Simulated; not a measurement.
**Geometry relaxation of Zn4SO4 (part 1 of 3)**

The run: geometry relaxation of Zn4SO4 (slab, 9 atoms in the cell). Method and program: DFT PBE+D3(BJ), scalar-relativistic, plane waves, PAW, PAW set soft_1, spin-polarised.

The input holds or restrains some coordinates. Forces given for the steps count only the free coordinates. Figures and captions count atoms from 1; the log counts them from 0 in places.

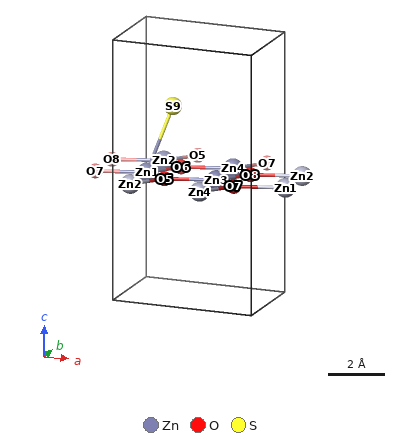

Fig. 1: The structure as given in the input (ball-and-stick view of the cell of the calculation, with the vacuum cut short, seen slightly off an axis; neighbours outside the cell are drawn fainter; atoms are numbered from 1 in the order of the input). An atom can appear more than once, as a periodic image. Near neighbours in the periodic cell (some may lie outside the picture): Zn has 3 O at 1.89 Å and 1 S at 2.60 Å; Zn has 3 O at 1.89 Å; O has 3 Zn at 1.89 Å; S has 1 Zn at 2.60 Å.

### Key numbers

```json
{"quantity": "outcome", "value": "converged under the restraints of the input"}
{"quantity": "electrons treated", "value": "78"}
{"quantity": "free energy", "value": "−16445.9237 eV"}
{"quantity": "work function, top face", "value": "5.89 eV"}
{"quantity": "work function, bottom face", "value": "4.85 eV"}
{"quantity": "Fermi energy", "value": "−2.937 eV"}
{"quantity": "gap on the k-point mesh", "value": "0.31 eV"}
{"quantity": "net moment of the cell", "value": "2.00 μB"}
{"quantity": "integrated absolute moment", "value": "2.09 μB"}
{"quantity": "final volume", "value": "574.79 Å³"}
{"quantity": "work function (upper face)", "value": "5.89 eV"}
{"quantity": "largest force (length of the vector) at the end, held atoms and coordinates included", "value": "0.787 eV/Å"}
{"quantity": "hardware", "value": "4 threads of Intel Xeon @ 2.50GHz (Skylake/Cascade Lake), 189 GiB of memory available, shared host"}
{"quantity": "wall time", "value": "2.7 min (CPU time 10 min)"}
{"quantity": "peak memory", "value": "1.4 GiB"}
```

### Remarks

Warnings of the run: the exchange-correlation potential is rough where the density is thin.

### Input file
```yaml
crystal:
  lattice:
    - [6.5437015312, 0.0, 0.0]
    - [-3.2718507656, 5.6670117608, 0.0]
    - [0.0, 0.0, 15.5]
  atoms:
    - { symbol: Zn, position: [0.1666666667, 0.3333333333, 0.2580645161] }
    - { symbol: Zn, position: [0.1666666667, 0.8333333333, 0.2580645161] }
    - { symbol: Zn, position: [0.6666666667, 0.3333333333, 0.2580645161] }
    - { symbol: Zn, position: [0.6666666667, 0.8333333333, 0.2580645161] }
    - { symbol: O, position: [0.3333333333, 0.1666666667, 0.2580645161] }
    - { symbol: O, position: [0.3333333333, 0.6666666667, 0.2580645161] }
    - { symbol: O, position: [0.8333333333, 0.1666666667, 0.2580645161] }
    - { symbol: O, position: [0.8333333333, 0.6666666667, 0.2580645161] }
    - { symbol: S, position: [0.3333333333, 0.4166666667, 0.4141526846], spin: 2.0 }
basis:
  ecutwfc: 420
kpoints:
  mp_grid: { grid: [6, 6, 1] }
hamiltonian:
  xc: pbe
  pseudopotentials: { kind: paw, paw: { folder: soft_1 } }
  dispersion: d3bj
scf:
  occupations: { method: gaussian, width: 0.05 }
output:
  forces: true
  eigenvalues: true
  populations: true
  write_density: true
  write_potential: true
  elf: true
  volumetric_format: npy
magnetization:
  spin_polarized: true
relax:
  adjacent_minimum: "off"
  f_tol: 0.025
  max_steps: 16
  constraints: [{ sites: [0, 1, 2, 3, 4, 5, 6, 7] }, { sites: [8], fix: xy }]
efield:
  axis: 3
  dipole_correction: true
  ramp_width: 0.04
```

Run as:
```bash
dft run input.yaml --threads 4 --pin off --max-ram 12288MiB --backend cpu --events-out ev --progress --plain --runs-dir out
```

### What the program printed
```
Engine: dft, x86_64-unknown-linux-gnu
Pseudopotentials: kind: paw
Pseudopotential: Zn, paw, valence charge 12, recommended cutoff 420 eV (normal), [file]
Pseudopotential: O, paw, valence charge 6, recommended cutoff 420 eV (normal), [file]
Pseudopotential: S, paw, valence charge 6, recommended cutoff 420 eV (normal), [file]
Functional definition: PBE
  parameter kappa = 0.804
  parameter beta = 0.06672455060314922
  exchange = pbe_x(kappa = kappa, mu = beta*pi^2/3)
  correlation = pbe_c(beta = beta)
Crystal: 9 atoms, lattice volume = 574.790 Å³
Basis set: ecut = 420 eV, 11127 PW (Γ), exchange–correlation on 90×90×216 points (8 copies of the dense FFT grid, shifted against one another)
Bands: 49, of which v1, the nominal top of the filled ones, is band 39 counted from 1 (38 counted from 0)
Symmetry: 2 space group operations
k-points: 13 of 36 (time reversal used)
Non-local potential: Zn, projectors of the file, l = 0: 2, l = 1: 2, l = 2: 3, l = 3: 1
Non-local potential: O, projectors of the file, l = 0: 2, l = 1: 2, l = 2: 1
Non-local potential: S, projectors of the file, l = 0: 2, l = 1: 2, l = 2: 1
PAW form: soft (Blöchl's): semilocal exchange-correlation on the pseudo side does not see the compensation charge
PAW one-centre angular grid: Zn, 590 points (default); XC on 64 Gauss nodes
PAW one-centre angular grid: O, 110 points (default); XC on 64 Gauss nodes
PAW one-centre angular grid: S, 110 points (default); XC on 64 Gauss nodes
Initial density: superposition of atomic densities (neutral atoms: chi_scale 0, normalization atom)
Starting moments: Σ|m| = 2 μB on 1 of 9 sites
Initial wavefunctions: pseudopotential atomic-orbital guess
Functional: x = pbe(κ = 0.804, μ = 0.2195149727645171), c = pbe(β = 0.06672455060314922)
SCF iter   1: F=—  HF=-16453.952663 eV  |F-HF|=—  |Δ(HF+E_count)|=         —  Δρ=3.50e-2 (↑3.47e-2 ↓3.50e-2)  dr2=3.17e1  dr2_m=1.07e-1  M=2.000 μB ∫|m|=2.049 μB  β_m=0.30  ethr=3.10e-3  p=0.000 e·Å  D=5.16e-6 V/Å  ΔV_dip=-0.00 eV  dr2_dipole=2.11e-2  V_vac-E_F(+/−)=6.41/6.41 eV  ⟨swp⟩=8.7  Hψ=6478  notcnv=0  defer=13
efield: sawtooth ramp at fractional position 0.8161 (placed from the atoms, in the widest stretch of the axis that holds none; the zero of the levels goes with the place), width 0.0400; the density the first Hamiltonian is built on has a dipole p = 0.000 e·Å; the dipole correction subtracts the counter field D = 5.16e-6 V/Å, which shifts the + side's vacuum level by -0.00 eV against the − side's; the planar-averaged density in the ramp window peaks in size at 6.0e-6 e/Å³
preconditioner: auto → Resta (q_TF=auto, 1.956 Å⁻¹)  ε∞=2.5  [insulator: Δε(μ)=0.110 eV  Ē_g=11.148 eV  σ=0.050 eV  W_gap=0.88  n_scr=56 (ndim 8)  ℏωp=13.7 eV  f_vac=0.686  D(μ)=2.31/eV (n_scr^D=4)  ε∞_Penn≈2.5  vacuum switching on, ρ_ref=9.0e-3 e/Å³]
spin=Collinear: Resta preconditioning applied to the charge; magnetization (m = ρ↑ − ρ↓) channel mixes plain (no charge-response kernel on spin).
SCF iter   2: F=—  HF=-16446.411089 eV  |F-HF|=—  |Δ(HF+E_count)|=    7.54e0  Δρ=1.29e-2 (↑1.01e-2 ↓1.29e-2)  dr2=2.67e0  dr2_m=1.78e-1  M=2.000 μB ∫|m|=2.032 μB  β_m=0.30  ethr=3.10e-3  p=0.049 e·Å  D=1.55e-2 V/Å  ΔV_dip=-0.24 eV  dr2_dipole=7.32e-2  V_vac-E_F(+/−)=6.15/6.39 eV  ⟨swp⟩=3.9  Hψ=2893  notcnv=0  defer=91  κ⁻¹=1.0e0(r=1)
SCF iter   3: F=—  HF=-16445.964659 eV  |F-HF|=—  |Δ(HF+E_count)|=   4.46e-1  Δρ=9.37e-3 (↑7.19e-3 ↓9.37e-3)  dr2=7.90e-1  dr2_m=8.61e-2  M=2.000 μB ∫|m|=2.039 μB  β_m=1.00  ethr=3.10e-3  p=-0.076 e·Å  D=-2.39e-2 V/Å  ΔV_dip=0.37 eV  dr2_dipole=1.05e-2  V_vac-E_F(+/−)=6.05/5.68 eV  ⟨swp⟩=2.7  Hψ=2097  notcnv=0  defer=114  κ⁻¹=2.8e-2(r=2)
SCF iter   4: F=—  HF=-16445.926879 eV  |F-HF|=—  |Δ(HF+E_count)|=   3.78e-2  Δρ=4.42e-3 (↑3.68e-3 ↓4.42e-3)  dr2=2.21e-1  dr2_m=4.09e-3  M=2.000 μB ∫|m|=2.065 μB  β_m=0.30  ethr=1.01e-3  p=-0.148 e·Å  D=-4.67e-2 V/Å  ΔV_dip=0.72 eV  dr2_dipole=1.12e-3  V_vac-E_F(+/−)=6.05/5.33 eV  ⟨swp⟩=2.5  Hψ=2258  notcnv=0  defer=113  κ⁻¹=5.2e-3(r=3)
SCF iter   5: F=—  HF=-16445.897125 eV  |F-HF|=—  |Δ(HF+E_count)|=   2.98e-2  Δρ=1.14e-3 (↑1.01e-3 ↓1.14e-3)  dr2=2.02e-2  dr2_m=2.44e-3  M=2.000 μB ∫|m|=2.070 μB  β_m=1.00  ethr=2.84e-4  p=-0.202 e·Å  D=-6.36e-2 V/Å  ΔV_dip=0.99 eV  dr2_dipole=9.16e-4  V_vac-E_F(+/−)=5.93/4.95 eV  ⟨swp⟩=3.3  Hψ=2592  notcnv=0  defer=123  κ⁻¹=4.6e-4(r=4)
SCF iter   6: F=—  HF=-16445.904616 eV  |F-HF|=—  |Δ(HF+E_count)|=   7.49e-3  Δρ=5.37e-4 (↑5.37e-4 ↓5.22e-4)  dr2=3.11e-3  dr2_m=4.26e-4  M=2.000 μB ∫|m|=2.080 μB  β_m=0.30  ethr=2.59e-5  p=-0.190 e·Å  D=-5.97e-2 V/Å  ΔV_dip=0.93 eV  dr2_dipole=3.25e-5  V_vac-E_F(+/−)=5.90/4.98 eV  ⟨swp⟩=2.0  Hψ=2214  notcnv=0  defer=126  κ⁻¹=8.8e-5(r=5)
SCF iter   7: F=—  HF=-16445.905971 eV  |F-HF|=—  |Δ(HF+E_count)|=   1.35e-3  Δρ=3.92e-4 (↑3.92e-4 ↓2.91e-4)  dr2=1.07e-3  dr2_m=2.88e-4  M=2.000 μB ∫|m|=2.082 μB  β_m=0.30  ethr=3.99e-6  p=-0.192 e·Å  D=-6.06e-2 V/Å  ΔV_dip=0.94 eV  dr2_dipole=1.00e-5  V_vac-E_F(+/−)=5.91/4.97 eV  ⟨swp⟩=2.0  Hψ=1957  notcnv=0  defer=126  κ⁻¹=1.5e-5(r=6)
SCF iter   8: F=—  HF=-16445.907026 eV  |F-HF|=—  |Δ(HF+E_count)|=   1.06e-3  Δρ=2.97e-4 (↑2.26e-4 ↓2.97e-4)  dr2=3.55e-4  dr2_m=2.81e-4  M=2.000 μB ∫|m|=2.084 μB  β_m=1.20  ethr=1.37e-6  p=-0.197 e·Å  D=-6.21e-2 V/Å  ΔV_dip=0.96 eV  dr2_dipole=1.54e-5  V_vac-E_F(+/−)=5.90/4.94 eV  ⟨swp⟩=2.0  Hψ=2071  notcnv=0  defer=126
Mixer restart at iter 8: flushing history
spin-set hold released at iteration 8 (site moments contracting): the magnetisation degrees of freedom join the quasi-Newton model from the next iteration; the mixer history was flushed
SCF iter   9: F=—  HF=-16445.907504 eV  |F-HF|=—  |Δ(HF+E_count)|=   4.78e-4  Δρ=2.95e-4 (↑9.76e-5 ↓2.95e-4)  dr2=6.23e-4  dr2_m=9.20e-5  M=2.000 μB ∫|m|=2.087 μB  β_m=1.20  ethr=4.55e-7  p=-0.199 e·Å  D=-6.26e-2 V/Å  ΔV_dip=0.97 eV  dr2_dipole=2.38e-5  V_vac-E_F(+/−)=5.91/4.94 eV  ⟨swp⟩=2.2  Hψ=2151  notcnv=0  defer=126  κ⁻¹=1.0e0(r=1)
density mixer auto → broyden: gapped, with many states about μ (density of states about μ 0.60 of a free-electron gas's, 56 screened modes)
SCF iter  10: F=—  HF=-16445.907676 eV  |F-HF|=—  |Δ(HF+E_count)|=   1.71e-4  Δρ=2.98e-4 (↑1.00e-4 ↓2.98e-4)  dr2=6.97e-4  dr2_m=7.52e-5  M=2.000 μB ∫|m|=2.088 μB  β_m=1.20  ethr=4.55e-7  p=-0.200 e·Å  D=-6.28e-2 V/Å  ΔV_dip=0.97 eV  dr2_dipole=1.88e-5  V_vac-E_F(+/−)=5.91/4.93 eV  ⟨swp⟩=2.0  Hψ=2010  notcnv=0  defer=126  κ⁻¹=1.3e-2(r=2)
SCF iter  11: F=—  HF=-16445.907793 eV  |F-HF|=—  |Δ(HF+E_count)|=   1.18e-4  Δρ=2.56e-4 (↑9.66e-5 ↓2.56e-4)  dr2=5.77e-4  dr2_m=4.70e-5  M=2.000 μB ∫|m|=2.088 μB  β_m=1.20  ethr=4.55e-7  p=-0.200 e·Å  D=-6.31e-2 V/Å  ΔV_dip=0.98 eV  dr2_dipole=1.45e-5  V_vac-E_F(+/−)=5.91/4.93 eV  ⟨swp⟩=2.0  Hψ=1619  notcnv=0  defer=126  κ⁻¹=9.7e-3(r=3)
SCF iter  12: F=—  HF=-16445.907889 eV  |F-HF|=—  |Δ(HF+E_count)|=   9.58e-5  Δρ=1.36e-4 (↑2.95e-5 ↓1.36e-4)  dr2=6.29e-5  dr2_m=3.09e-5  M=2.000 μB ∫|m|=2.091 μB  β_m=1.20  ethr=4.55e-7  p=-0.204 e·Å  D=-6.44e-2 V/Å  ΔV_dip=1.00 eV  dr2_dipole=1.43e-6  V_vac-E_F(+/−)=5.91/4.91 eV  ⟨swp⟩=2.5  Hψ=2604  notcnv=0  defer=126  κ⁻¹=1.5e-3(r=4)
SCF iter  13: F=—  HF=-16445.907948 eV  |F-HF|=—  |Δ(HF+E_count)|=   5.89e-5  Δρ=6.57e-5 (↑2.50e-5 ↓6.57e-5)  dr2=2.36e-5  dr2_m=4.38e-6  M=2.000 μB ∫|m|=2.090 μB  β_m=1.20  ethr=8.06e-8  p=-0.203 e·Å  D=-6.40e-2 V/Å  ΔV_dip=0.99 eV  dr2_dipole=1.62e-7  V_vac-E_F(+/−)=5.91/4.92 eV  ⟨swp⟩=2.6  Hψ=2543  notcnv=0  defer=126  κ⁻¹=9.4e-4(r=5)
SCF iter  14: F=-16445.907987 eV  HF=-16445.907977 eV  |F-HF|=1.02e-5  |Δ(HF+E_count)|=   2.90e-5  Δρ=1.75e-5 (↑1.25e-5 ↓1.75e-5)  dr2=3.11e-6  dr2_m=2.19e-7  M=2.000 μB ∫|m|=2.091 μB  ethr=2.00e-8  p=-0.203 e·Å  D=-6.39e-2 V/Å  ΔV_dip=0.99 eV  dr2_dipole=1.78e-7  V_vac-E_F(+/−)=5.91/4.92 eV  ⟨swp⟩=22.3  Hψ=14633  notcnv=0
SCF 1 converged in 14 iterations: F = -16445.907987 eV  dr2 = 3.11e-6
  Residual-converged pass: ⟨swp⟩=1.0  Hψ=1378  notcnv=0  max |occ|·‖R‖ = 6.9e-9 eV (tolerance 1.0e-8 eV)  dr2=3.11e-6  dr2_m=2.19e-7  dr2_onsite=7.10e-6  max |Δocc| = 1.8e-14
  greatest PAW one-centre occupation: 0.989 electrons in one spin orbital (limit 2), on the Zn atom at site 1 (counted from 0), in its partial waves of l = 2
relax step   1: F+E_penalty+E_count = -16445.90798704 eV  Δ(F+E_penalty+E_count) = +0.000e0 eV  max|allowed force component| = 2.486e-1 eV/Å  Δτ_max = 0.0000 Å  (14 SCF iters, dr2 threshold 1.56e-5 eV, accepted)
Initial density: handed on by an earlier stage of this run
Starting moments: Σ|m| = 2 μB on 1 of 9 sites; this step starts from the density that it was given
Initial wavefunctions: those handed on with the density
iter 1 solved again at ethr=6.15e-6 eV; its pass at ethr=3.10e-3 eV (dr2=4.80e-3 eV) is discarded
```
